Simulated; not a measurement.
# Electroresistance of Ru/BeO/Pt, part 2 of 6

Wanted: the change of resistance of Ru/BeO/Pt with the barrier's polarity. The lower electrode is Ru hcp(0001), the upper one Pt fcc(111); the barrier is BeO wurtzite(0001) (whole bilayers). In the first transport cell, after relaxation, the nearest pair of electrode and barrier is Ru–O at 2.14 Å, along the normal, at the lower face and Pt–Be at 2.40 Å, along the normal, at the upper one. All share a net of side 2.71 Å, which strains the lower electrode by -0.4 %, the upper one by -3.5 % and the barrier by +0.0 %, against typed lattice constants near PBE's. The first steps treat the bulk electrodes alone.

PBE DFT, plane waves, PAW files (the session's first sound run).

So far: Set-up; Layer spacing of the electrode, 2 atoms, electrode Ru hcp(0001).

## (3) Layer spacing of the electrode, 3 atoms, electrode Pt fcc(111)

System of this step: Pt. It takes space group R-3m (No. 166, trigonal). Conventional cell: a = 2.710 Å, b = 2.710 Å, c = 7.043 Å, α = 90.00°, β = 90.00°, γ = 120.00°. Nearest to Pt lie 12 Pt at 2.71 to 2.82 Å.

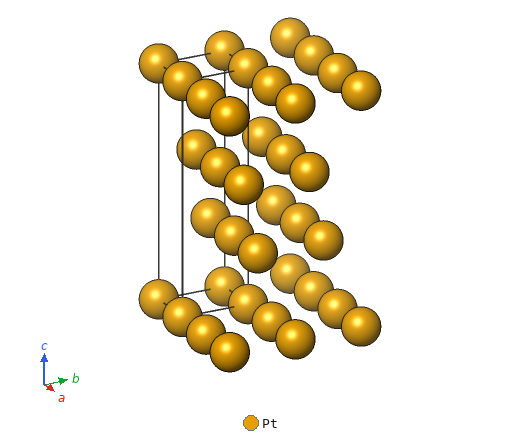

The cell of this step (platinum orange). 3×2×1 cells are drawn. Some periodic images of atoms are drawn too.

The electrode is held to the junction's net and relaxed along the normal; its spacing is used for the ideal lead layers.

input.yaml

```yaml
crystal:
  lattice:
    - [2.71, 0.0, 0.0]
    - [-1.355, 2.3469288443, 0.0]
    - [0.0, 0.0, 7.0429288582]
  atoms:
    - { symbol: Pt, position: [0.0, 0.0, 0.0] }
    - { symbol: Pt, position: [0.3333333333, 0.6666666667, 0.3333333333] }
    - { symbol: Pt, position: [0.6666666667, 0.3333333333, 0.6666666667] }
kpoints:
  mp_grid: { grid: [18, 18, 4] }
scf:
  occupations: { method: fermi_dirac, width: 0.1 }
  max_iter: 150
hamiltonian:
  xc: pbe
relax:
  f_tol: 0.01
  max_steps: 40
  cell: { fix: [a, b, angles] }
```

On the command line:

```console
> dft run input.yaml --threads 4 --pin off --max-ram 12288MiB --backend cpu --events-out ev --progress --plain --runs-dir out
```

Numbers of over 12 decimals in the logs are rounded to 6 here.

The program printed:

```text
[...]
Crystal: 3 atoms, lattice volume = 44.794 Å³
Basis set: ecut = 420 eV, 881 PW (Γ), exchange–correlation on 40×40×96 points (8 copies of the dense FFT grid, shifted against one another)
Bands: 33, of which v1, the nominal top of the filled ones, is band 27 counted from 1 (26 counted from 0)
Symmetry: 36 space group operations
[...]
k-points: 138 of 1296
[...]
SCF iter   1: F=—  HF=-37568.981381 eV  |F-HF|=—  |Δ(HF+E_count)|=         —  Δρ=3.88e-3  dr2=1.82e-3  ethr=1.77e-3  ⟨swp⟩=5.2  Hψ=16186  notcnv=0
[...]
SCF iter   6: F=-37568.984953 eV  HF=-37568.984953 eV  |F-HF|=2.62e-10  |Δ(HF+E_count)|=   2.36e-9  Δρ=2.74e-6  dr2=2.22e-9  ethr=7.13e-11  ⟨swp⟩=1.9  Hψ=14291  notcnv=0
SCF 1 converged in 6 iterations: F = -37568.984953 eV  dr2 = 2.22e-9
[...]
relax step   1: F+E_penalty+E_count = -37568.98495291 eV  Δ(F+E_penalty+E_count) = +0.000e0 eV  max|allowed force component| = 7.026e-28 eV/Å  Δτ_max = 0.0000 Å  P = +14.535 GPa  Ω = 44.794 Å³  fix = [a, b, alpha, beta, gamma]  reactions: a +18.357, b +18.357 GPa  (6 SCF iters, dr2 threshold 1.00e-7 eV, accepted)
Crystal: 3 atoms, lattice volume = 46.424 Å³
Basis set: ecut = 420 eV, 907 PW (Γ), exchange–correlation on 40×40×96 points (8 copies of the dense FFT grid, shifted against one another)
[...]
SCF iter   6: F=-37568.990721 eV  HF=-37568.990721 eV  |F-HF|=6.62e-10  |Δ(HF+E_count)|=   1.12e-8  Δρ=4.96e-6  dr2=7.77e-9  ethr=3.26e-10  ⟨swp⟩=2.0  Hψ=15069  notcnv=0
SCF 2 converged in 6 iterations: F = -37568.990721 eV  dr2 = 7.77e-9
relax step   2: F+E_penalty+E_count = -37568.99072074 eV  Δ(F+E_penalty+E_count) = -5.768e-3 eV  max|allowed force component| = 2.015e-26 eV/Å  Δτ_max = 0.0000 Å  P = +5.725 GPa  Ω = 46.424 Å³  energy of the carried Pulay correction = -7.281e-4 eV  fix = [a, b, alpha, beta, gamma]  reactions: a +11.035, b +11.035 GPa  (6 SCF iters, dr2 threshold 3.00e-7 eV, accepted)
Crystal: 3 atoms, lattice volume = 45.747 Å³
Basis set: ecut = 420 eV, 883 PW (Γ), exchange–correlation on 40×40×96 points (8 copies of the dense FFT grid, shifted against one another)
[...]
SCF iter   6: F=-37569.002703 eV  HF=-37569.002703 eV  |F-HF|=2.91e-11  |Δ(HF+E_count)|=   1.46e-9  Δρ=1.78e-6  dr2=9.44e-10  ethr=4.31e-11  ⟨swp⟩=1.7  Hψ=12204  notcnv=0
SCF 3 converged in 6 iterations: F = -37569.002703 eV  dr2 = 9.44e-10
relax step   3: F+E_penalty+E_count = -37569.00270343 eV  Δ(F+E_penalty+E_count) = -1.198e-2 eV  max|allowed force component| = 2.963e-26 eV/Å  Δτ_max = 0.0000 Å  P = +9.050 GPa  Ω = 45.747 Å³  energy of the carried Pulay correction = -4.296e-4 eV  fix = [a, b, alpha, beta, gamma]  reactions: a +13.836, b +13.836 GPa  (6 SCF iters, dr2 threshold 3.00e-7 eV, accepted)
[...]
relax step   4: F+E_penalty+E_count = -37569.00285858 eV  Δ(F+E_penalty+E_count) = -1.552e-4 eV  max|allowed force component| = 3.366e-28 eV/Å  Δτ_max = 0.0000 Å  P = +9.476 GPa  Ω = 45.667 Å³  energy of the carried Pulay correction = -3.938e-4 eV  fix = [a, b, alpha, beta, gamma]  reactions: a +14.190, b +14.190 GPa  (6 SCF iters, dr2 threshold 3.00e-7 eV, accepted)
[...]
SCF iter   8: F=-37569.003215 eV  HF=-37569.003215 eV  |F-HF|=7.28e-12  |Δ(HF+E_count)|=  7.28e-12  Δρ=3.96e-10  dr2=4.70e-17  ethr=1.00e-12  ⟨swp⟩=1.6  Hψ=10278  notcnv=0
SCF 5 converged in 8 iterations: F = -37569.003215 eV  dr2 = 4.70e-17
relax step   5: F+E_penalty+E_count = -37569.00321538 eV  Δ(F+E_penalty+E_count) = -3.568e-4 eV  max|allowed force component| = 1.367e-29 eV/Å  Δτ_max = 0.0000 Å  P = +9.469 GPa  Ω = 45.667 Å³  fix = [a, b, alpha, beta, gamma]  reactions: a +14.185, b +14.185 GPa  stress off target by 3.65e-2 GPa on what of the cell is left free  SCF on the basis re-selected at this cell (its energy is not comparable with the rows above)  (8 SCF iters)
[...]
SCF converged after 8 iterations
Free energy (F): -37569.003215 eV
[...]
Internal energy: -37568.855731 eV  (E = F + TS)
E sigma→0 (E₀):  -37568.929473 eV
Entropy (-TS):   -0.147484 eV (-49.161 meV/atom)
Fermi energy:    23.103980 eV
[...]
--- Stress (GPa, compression-positive) ---
       14.184972       0.000000      -0.000000
        0.000000      14.184972       0.000000
       -0.000000       0.000000       0.036541
  P = ⅓ Tr σ = 9.4688 GPa (94.688 kbar)
--- Relaxed structure (4 steps of the walk, 4 accepted, 1 SCFs on fresh bases) ---
[...]
cell:  # Å, volume = 45.6666 Å³
    - [2.710000, 0, 0]
    - [-1.355000, 2.346929, 0]
    - [0, 0, 7.180079]
  atoms:
    - { symbol: Pt, position: [0, 0, 0] }
    - { symbol: Pt, position: [0.333333, 0.666667, 0.333333] }
    - { symbol: Pt, position: [0.666667, 0.333333, 0.666667] }
```

Elapsed: 8.2 s, on 4 threads of Arm Neoverse V2, shared host; peak memory 0.44 GiB; 31 s of CPU time.

Step by step:

```csv
step,energy less that of the first step (eV),largest force component (eV/Å),pressure (GPa),volume (Å³)
1,0.0000,0.0000,14.53,44.79
2,-0.0058,0.0000,5.73,46.42
3,-0.0177,0.0000,9.05,45.75
4,-0.0179,0.0000,9.48,45.67
5*,-0.0183,0.0000,9.47,45.67
```

Relaxation steps marked * repeat the geometry before them on a plane-wave basis chosen anew for their cell, so energy and pressure can jump there.

Forces are held to the 36 operations that the run works with; a distortion that breaks them can't arise in this run.

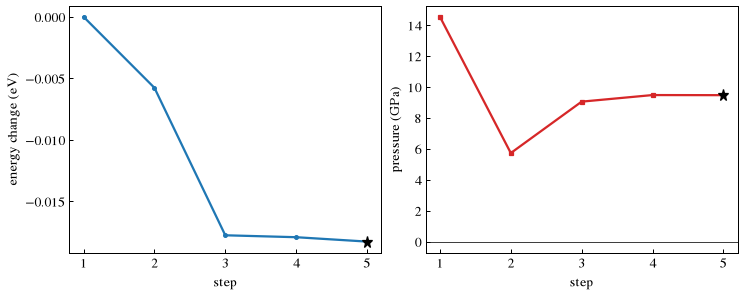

Energy and pressure along the relaxation. Stars mark steps on a basis chosen anew.

```csv
"conventional cell, symmetrised",before,after,change
a (Å),2.710,2.710,+0.0 %
b (Å),2.710,2.710,+0.0 %
c (Å),7.043,7.180,+1.9 %
volume (Å³/atom),14.93,15.22,+1.9 %
```

The relaxed structure:

```
Pt
1.0
     2.71000    0.00000    0.00000
    -1.35500    2.34693    0.00000
     0.00000    0.00000    7.18008
Pt
3
Cartesian
  0.0000 0.0000 0.0000
  0.0000 1.5646 2.3934
  1.3550 0.7823 4.7867
```

Numbers from this step:

* free energy: -37569.0032 eV
* Fermi energy: 23.10 eV
* pressure: 9.469 GPa

## (4) Relaxing the interfaces, polarity O face on the lower electrode

System of this step: Ru/BeO/Pt. The cell holds 16 atoms: 4 Ru, 4 O, 4 Be and 4 Pt. Cell: a = 2.710 Å, b = 2.710 Å, c = 41.176 Å, α = 90.0°, β = 90.0°, γ = 120.0°. Vacuum lies along c.

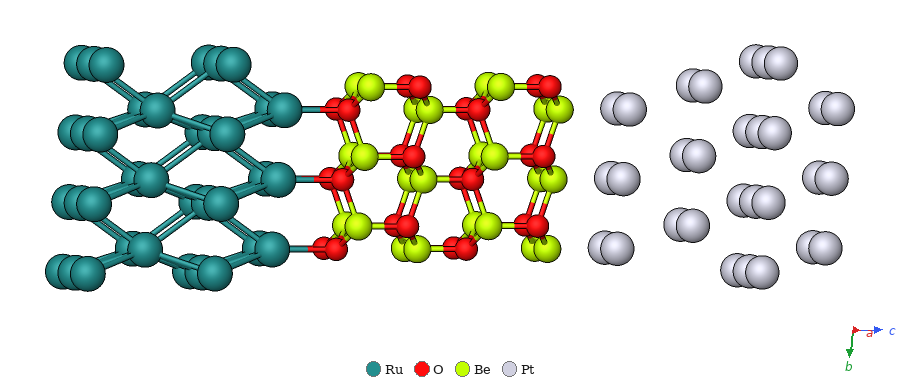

The cell of this step (ruthenium teal, oxygen red, beryllium green, platinum light grey). Bonds to atoms that aren't drawn are left out. 2×3×1 cells are drawn. Some periodic images of atoms are drawn too.

The starting distances are typed guesses, too rough for a quantity that is exponential in distance. A short slab in vacuum serves: only the barrier and the layers next to it are taken over, and later cells can add or drop layers in the barrier's middle. The dipole correction removes the field that unlike faces would set up across the vacuum.

input.yaml

```yaml
crystal:
  lattice:
    - [2.71, 0.0, 0.0]
    - [-1.355, 2.3469288443, 0.0]
    - [0.0, 0.0, 41.17568952]
  atoms:
    - { symbol: Ru, position: [0.0, 0.0, 0.1942893997] }
    - { symbol: Ru, position: [0.33333333, 0.66666667, 0.2465173101] }
    - { symbol: Ru, position: [0.0, 0.0, 0.2987452204] }
    - { symbol: Ru, position: [0.33333333, 0.66666667, 0.3509731308] }
    - { symbol: O, position: [0.33333333, 0.66666667, 0.4036741304] }
    - { symbol: Be, position: [0.66666667, 0.33333333, 0.4168178083] }
    - { symbol: O, position: [0.66666667, 0.33333333, 0.4571037154] }
    - { symbol: Be, position: [0.33333333, 0.66666667, 0.4702473932] }
    - { symbol: O, position: [0.33333333, 0.66666667, 0.5105333003] }
    - { symbol: Be, position: [0.66666667, 0.33333333, 0.5236769782] }
    - { symbol: O, position: [0.66666667, 0.33333333, 0.5639628852] }
    - { symbol: Be, position: [0.33333333, 0.66666667, 0.5771065631] }
    - { symbol: Pt, position: [0.33333333, 0.66666667, 0.6346647978] }
    - { symbol: Pt, position: [0.66666667, 0.33333333, 0.6916800653] }
    - { symbol: Pt, position: [0.0, 0.0, 0.7486953328] }
    - { symbol: Pt, position: [0.33333333, 0.66666667, 0.8057106003] }
kpoints:
  mp_grid: { grid: [12, 12, 1] }
scf:
  occupations: { method: fermi_dirac, width: 0.1 }
  max_iter: 150
hamiltonian:
  xc: pbe
efield:
  axis: 3
  dipole_correction: true
relax:
  f_tol: 0.04
  max_steps: 90
output:
  forces: true
```

The program printed:

```text
[...]
Crystal: 16 atoms, lattice volume = 261.885 Å³
Basis set: ecut = 420 eV, 5183 PW (Γ), exchange–correlation on 40×40×576 points (8 copies of the dense FFT grid, shifted against one another)
Bands: 101, of which v1, the nominal top of the filled ones, is band 84 counted from 1 (83 counted from 0)
Symmetry: 6 space group operations
[...]
k-points: 19 of 144 (time reversal used)
[...]
SCF iter   1: F=—  HF=-76257.125882 eV  |F-HF|=—  |Δ(HF+E_count)|=         —  Δρ=3.27e-2  dr2=2.40e2  ethr=1.77e-3  p=-0.041 e·Å  D=-2.83e-2 V/Å  ΔV_dip=1.17 eV  dr2_dipole=2.83e2  V_vac-E_F(+/−)=5.58/4.42 eV  ⟨swp⟩=7.7  Hψ=8589  notcnv=0  defer=26
efield: sawtooth ramp at fractional position 0.9500 (placed from the atoms, in the widest stretch of the axis that holds none; the zero of the levels goes with the place), width 0.1000; the density the first Hamiltonian is built on has a dipole p = -0.041 e·Å; the dipole correction subtracts the counter field D = -2.83e-2 V/Å, which shifts the + side's vacuum level by +1.17 eV against the − side's; the planar-averaged density in the ramp window peaks in size at 9.1e-5 e/Å³
[...]
SCF iter   2: F=—  HF=-76256.613456 eV  |F-HF|=—  |Δ(HF+E_count)|=   5.12e-1  Δρ=1.07e-2  dr2=9.80e-1  ethr=1.77e-3  p=-0.031 e·Å  D=-2.14e-2 V/Å  ΔV_dip=0.88 eV  dr2_dipole=7.17e-1  V_vac-E_F(+/−)=5.64/4.76 eV  ⟨swp⟩=2.5  Hψ=2411  notcnv=0  defer=65
[...]
SCF iter   8: F=-76256.585555 eV  HF=-76256.585557 eV  |F-HF|=2.17e-6  |Δ(HF+E_count)|=   1.34e-5  Δρ=3.52e-5  dr2=1.07e-5  ethr=2.38e-8  p=-0.025 e·Å  D=-1.73e-2 V/Å  ΔV_dip=0.71 eV  dr2_dipole=8.05e-9  V_vac-E_F(+/−)=5.72/5.01 eV  ⟨swp⟩=3.3  Hψ=7289  notcnv=0
SCF 1 converged in 8 iterations: F = -76256.585555 eV  dr2 = 1.07e-5
[...]
relax step   1: F+E_penalty+E_count = -76256.58555479 eV  Δ(F+E_penalty+E_count) = +0.000e0 eV  max|allowed force component| = 7.650e-1 eV/Å  Δτ_max = 0.0000 Å  (8 SCF iters, dr2 threshold 4.00e-5 eV, accepted)
[...]
SCF iter   1: F=—  HF=-76256.836536 eV  |F-HF|=—  |Δ(HF+E_count)|=         —  Δρ=1.98e-2  dr2=7.93e0  ethr=3.10e-3  p=-0.025 e·Å  D=-1.72e-2 V/Å  ΔV_dip=0.71 eV  dr2_dipole=8.79e0  V_vac-E_F(+/−)=5.75/5.04 eV  ⟨swp⟩=5.6  Hψ=5784  notcnv=0  defer=28
efield: sawtooth ramp at fractional position 0.9500 (handed on by an earlier solve), width 0.1000; the density the first Hamiltonian is built on has a dipole p = -0.025 e·Å; the dipole correction subtracts the counter field D = -1.72e-2 V/Å, which shifts the + side's vacuum level by +0.71 eV against the − side's; the planar-averaged density in the ramp window peaks in size at 1.1e-5 e/Å³
[...]
SCF iter   2: F=—  HF=-76256.743720 eV  |F-HF|=—  |Δ(HF+E_count)|=   9.28e-2  Δρ=7.14e-3  dr2=4.28e-1  ethr=3.10e-3  p=-0.023 e·Å  D=-1.61e-2 V/Å  ΔV_dip=0.66 eV  dr2_dipole=3.21e-1  V_vac-E_F(+/−)=5.63/4.96 eV  ⟨swp⟩=2.0  Hψ=2425  notcnv=0  defer=65
[...]
SCF iter   8: F=-76256.687922 eV  HF=-76256.687951 eV  |F-HF|=2.87e-5  |Δ(HF+E_count)|=   3.62e-6  Δρ=4.93e-5  dr2=2.95e-5  ethr=2.18e-8  p=-0.030 e·Å  D=-2.04e-2 V/Å  ΔV_dip=0.84 eV  dr2_dipole=1.64e-6  V_vac-E_F(+/−)=5.79/4.95 eV  ⟨swp⟩=3.5  Hψ=7157  notcnv=0
SCF 2 converged in 8 iterations: F = -76256.687922 eV  dr2 = 2.95e-5
relax step   2: F+E_penalty+E_count = -76256.68792182 eV  Δ(F+E_penalty+E_count) = -1.024e-1 eV  max|allowed force component| = 5.723e-1 eV/Å  Δτ_max = 0.1941 Å  (8 SCF iters, dr2 threshold 3.66e-5 eV, accepted)
SCF iter   1: F=—  HF=-76256.720310 eV  |F-HF|=—  |Δ(HF+E_count)|=         —  Δρ=4.95e-3  dr2=5.02e-1  ethr=2.26e-3  p=-0.030 e·Å  D=-2.04e-2 V/Å  ΔV_dip=0.84 eV  dr2_dipole=6.56e-1  V_vac-E_F(+/−)=5.77/4.93 eV  ⟨swp⟩=3.4  Hψ=3079  notcnv=0  defer=61
[...]
SCF iter   7: F=-76256.712733 eV  HF=-76256.712744 eV  |F-HF|=1.14e-5  |Δ(HF+E_count)|=   2.76e-6  Δρ=2.92e-5  dr2=1.21e-5  ethr=1.22e-8  p=-0.028 e·Å  D=-1.94e-2 V/Å  ΔV_dip=0.80 eV  dr2_dipole=1.92e-7  V_vac-E_F(+/−)=5.76/4.96 eV  ⟨swp⟩=4.1  Hψ=6048  notcnv=0
SCF 3 converged in 7 iterations: F = -76256.712733 eV  dr2 = 1.21e-5
relax step   3: F+E_penalty+E_count = -76256.71273304 eV  Δ(F+E_penalty+E_count) = -2.481e-2 eV  max|allowed force component| = 1.896e-1 eV/Å  Δτ_max = 0.0477 Å  (7 SCF iters, dr2 threshold 2.05e-5 eV, accepted)
[...]
relax step   4: F+E_penalty+E_count = -76256.71574754 eV  Δ(F+E_penalty+E_count) = -3.014e-3 eV  max|allowed force component| = 1.117e-1 eV/Å  Δτ_max = 0.0093 Å  (6 SCF iters, dr2 threshold 3.95e-6 eV, accepted)
[...]
relax step   5: F+E_penalty+E_count = -76256.71603655 eV  Δ(F+E_penalty+E_count) = -2.890e-4 eV  max|allowed force component| = 7.961e-2 eV/Å  Δτ_max = 0.0086 Å  (7 SCF iters, accepted)
[...]
relax step   6: F+E_penalty+E_count = -76256.71638993 eV  Δ(F+E_penalty+E_count) = -3.534e-4 eV  max|allowed force component| = 1.614e-2 eV/Å  Δτ_max = 0.0071 Å  (5 SCF iters, dr2 threshold 2.20e-6 eV, accepted)
[...]
SCF iter   4: F=-76256.716391 eV  HF=-76256.716391 eV  |F-HF|=1.90e-8  |Δ(HF+E_count)|=   2.77e-8  Δρ=1.71e-6  dr2=2.76e-8  ethr=5.95e-11  p=-0.028 e·Å  D=-1.94e-2 V/Å  ΔV_dip=0.80 eV  dr2_dipole=7.09e-11  V_vac-E_F(+/−)=5.76/4.96 eV  ⟨swp⟩=5.0  Hψ=6907  notcnv=0
SCF 7 converged in 4 iterations: F = -76256.716391 eV  dr2 = 2.76e-8
relax step   7: F+E_penalty+E_count = -76256.71639121 eV  Δ(F+E_penalty+E_count) = -1.277e-6 eV  max|allowed force component| = 1.574e-2 eV/Å  Δτ_max = 0.0000 Å  (4 SCF iters, accepted)
SCF converged after 4 iterations
Free energy (F): -76256.716391 eV
[...]
Internal energy: -76256.385913 eV  (E = F + TS)
E sigma→0 (E₀):  -76256.551152 eV
Entropy (-TS):   -0.330478 eV (-20.655 meV/atom)
Fermi energy:    10.207273 eV
Dipole field:    D = -0.019439 V/Å  (p = -0.028133 e·Å, saw-weighted, corrected)
Work function:   Φ+ = 5.7625 eV   Φ− = 4.9620 eV
Levels:          The Fermi level and band energies are counted from a zero that moves with the ramp; work functions are not
[...]
--- Forces (eV/Å), atoms counted from 1 ---
  atom   1  Ru     0.00000000    -0.00000000    -0.00098283
  atom   2  Ru     0.00000000    -0.00000000     0.00229562
  atom   3  Ru     0.00000000     0.00000000    -0.00514517
  atom   4  Ru    -0.00000000    -0.00000000    -0.00206909
  atom   5  O      0.00000000     0.00000000     0.00920436
  atom   6  Be     0.00000000     0.00000000     0.01574440
  atom   7  O     -0.00000000    -0.00000000    -0.01549106
  atom   8  Be     0.00000000    -0.00000000     0.00439564
  atom   9  O      0.00000000     0.00000000    -0.00250450
  atom  10  Be     0.00000000     0.00000000    -0.00763975
  atom  11  O     -0.00000000    -0.00000000     0.01280492
  atom  12  Be     0.00000000    -0.00000000    -0.01230106
  atom  13  Pt    -0.00000000     0.00000000     0.00034427
  atom  14  Pt     0.00000000     0.00000000    -0.00018407
  atom  15  Pt     0.00000000    -0.00000000     0.00226090
  atom  16  Pt     0.00000000    -0.00000000    -0.00072030
  max |Σ_I F_I| component: 1.23e-5 eV/Å
--- Relaxed structure (7 steps of the walk, 7 accepted, 0 SCFs on fresh bases) ---
  F+E_penalty+E_count = -76256.71639121 eV   max|allowed force component| = 1.574e-2 eV/Å
  atoms:
    - { symbol: Ru, position: [1.1564823207644573e-17, -4.85722573273506e-17, 0.197397] }
    - { symbol: Ru, position: [0.333333, 0.666667, 0.248072] }
    - { symbol: Ru, position: [1.1564823207644573e-17, -4.85722573273506e-17, 0.300621] }
    - { symbol: Ru, position: [0.333333, 0.666667, 0.350682] }
    - { symbol: O, position: [0.333333, 0.666667, 0.402577] }
    - { symbol: Be, position: [0.666667, 0.333333, 0.414497] }
    - { symbol: O, position: [0.666667, 0.333333, 0.455492] }
    - { symbol: Be, position: [0.333333, 0.666667, 0.468259] }
    - { symbol: O, position: [0.333333, 0.666667, 0.509006] }
    - { symbol: Be, position: [0.666667, 0.333333, 0.521774] }
    - { symbol: O, position: [0.666667, 0.333333, 0.562607] }
    - { symbol: Be, position: [0.333333, 0.666667, 0.575371] }
    - { symbol: Pt, position: [0.333333, 0.666667, 0.633650] }
    - { symbol: Pt, position: [0.666667, 0.333333, 0.693375] }
    - { symbol: Pt, position: [1.1564823207644573e-17, -4.85722573273506e-17, 0.751429] }
    - { symbol: Pt, position: [0.333333, 0.666667, 0.809588] }
```

Run time: 59 s. Hardware: 4 threads; peak memory 1.1 GiB; 3.9 min of CPU time.

This run has no spin polarisation, although Ru can carry a moment.

(Continued in part 3 of 6.)

[Logs are printed without paths, hosts, clocks, repeated set-up lines and the standing remarks that a program may print on its own settings, such as how far it seeks lower states.]

[Hosts, paths, dates, database ids (printed as entryN), source tags and the programs' standing remarks are cut or masked in the printed files.]
